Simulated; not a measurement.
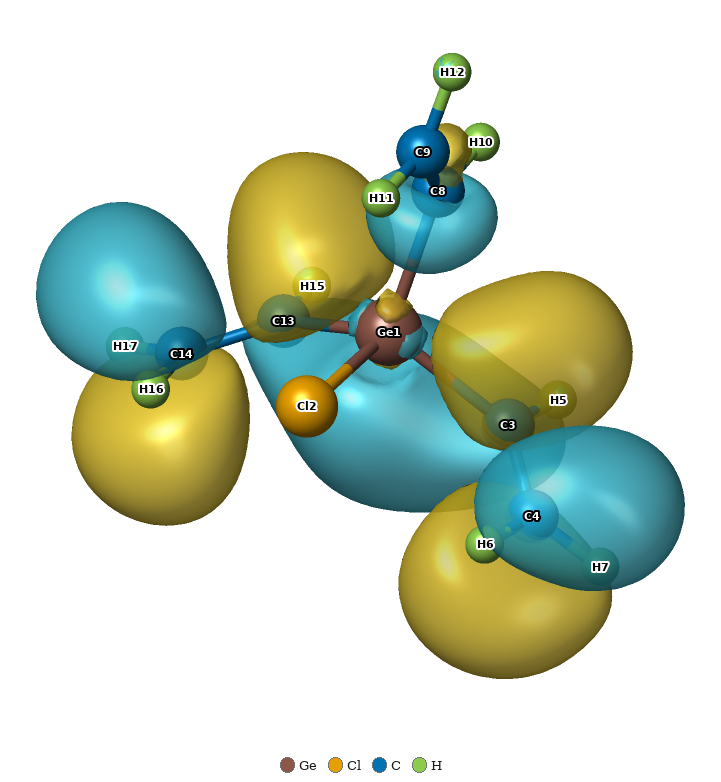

The picture shows: C₆H₉ClGe (GeCl(vinyl)3). The LUMO at ±0.05 Å⁻³ᐟ² (yellow and cyan are the two phases), seen at a tilt.

Geometry: B3LYP-D4/def2-SVP.

Computed with RKS PBE0-D4/def2-TZVP.

```yaml
atoms:
  - { symbol: Ge, position_ang: [-0.0002, -0.0030, -0.0063] }
  - { symbol: Cl, position_ang: [0.0211, 0.0093, 2.1916] }
  - { symbol: C, position_ang: [1.8341, -0.2901, -0.5939] }
  - { symbol: C, position_ang: [2.8709, -0.4366, 0.2367] }
  - { symbol: H, position_ang: [2.0025, -0.3308, -1.6786] }
  - { symbol: H, position_ang: [2.7436, -0.4014, 1.3239] }
  - { symbol: H, position_ang: [3.8898, -0.5972, -0.1343] }
  - { symbol: C, position_ang: [-0.6797, 1.7295, -0.5802] }
  - { symbol: C, position_ang: [-1.0406, 2.7059, 0.2581] }
  - { symbol: H, position_ang: [-0.7621, 1.8910, -1.6636] }
  - { symbol: H, position_ang: [-0.9734, 2.5827, 1.3442] }
  - { symbol: H, position_ang: [-1.4185, 3.6685, -0.1054] }
  - { symbol: C, position_ang: [-1.1716, -1.4573, -0.5589] }
  - { symbol: C, position_ang: [-1.8243, -2.2558, 0.2913] }
  - { symbol: H, position_ang: [-1.2874, -1.6118, -1.6402] }
  - { symbol: H, position_ang: [-1.7319, -2.1358, 1.3760] }
  - { symbol: H, position_ang: [-2.4723, -3.0670, -0.0604] }
```

What is the character of this orbital?

Its weight (Hirshfeld) is mainly on C4 (about 20 %), C14 (about 20 %), C13 (about 15 %), C3 (about 15 %) and Ge1 (about 10 %). It is one of a degenerate set, so its orientation is arbitrary. Its energy is −0.69 eV.

Timing: the PBE0-D4/def2-TZVP single point behind this (17 atoms in its input) took 26 s on 4 threads of Intel Xeon at 2.5 GHz. Command: `dft run in.yaml --threads 4 --pin off --events-out ev --progress --plain --max-ram 4787MiB`. The host was shared with other jobs. The program was a development build.
